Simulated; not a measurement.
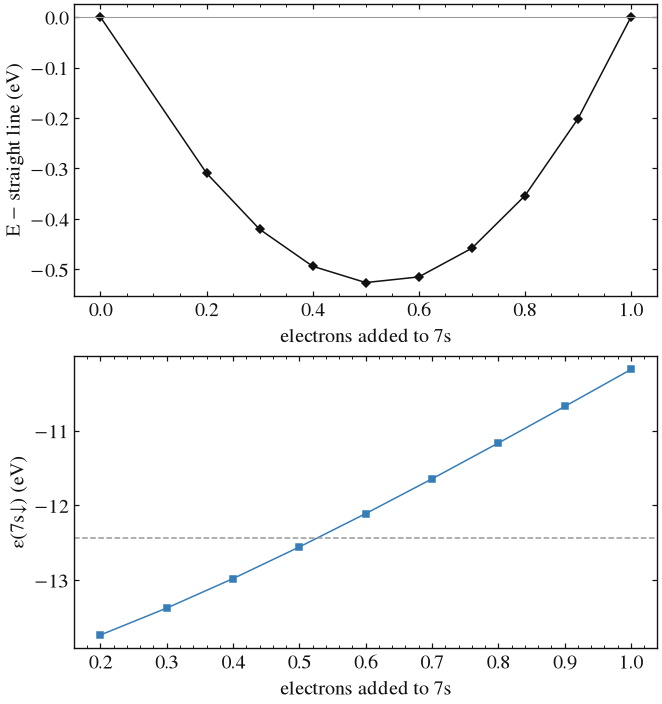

Level of theory: scalar-relativistic Kohn-Sham, r2SCAN, spin-polarised, spherical densities, finite nucleus. Computed with the in-house radial solver. The occupation of the 7s shell is varied from Cm²⁺ ([Rn] 5f7 7s1 (high spin)) to Cm⁺ ([Rn] 5f7 7s2 (high spin)), with spherical fractional occupations. The plot shows the total energy less the straight line between the end points, and the eigenvalue of 7s↓ (the dashed line is minus the energy to take the whole electron out).

Is the energy convex or concave in the occupation, and by how much?

The curve is convex (below the straight line), with the largest deviation among the points computed, −0.53 eV, at 0.5. The end points differ by 12.4 eV, the energy to take the electron out. The eigenvalue, which is the slope of the energy (Janak's theorem), moves from −13.7 eV at 0.2 to −10.2 eV at 1; for a straight line it would stay constant, and a parabola would sag by an eighth of this change, scaled to a whole electron, 0.56 eV. Convexity is the delocalisation error: fractional charges are too low in energy.

Time and hardware: 10 timed runs behind this took 0.33 to 0.43 s of wall time each (median 0.36 s), on one thread (processor not recorded).
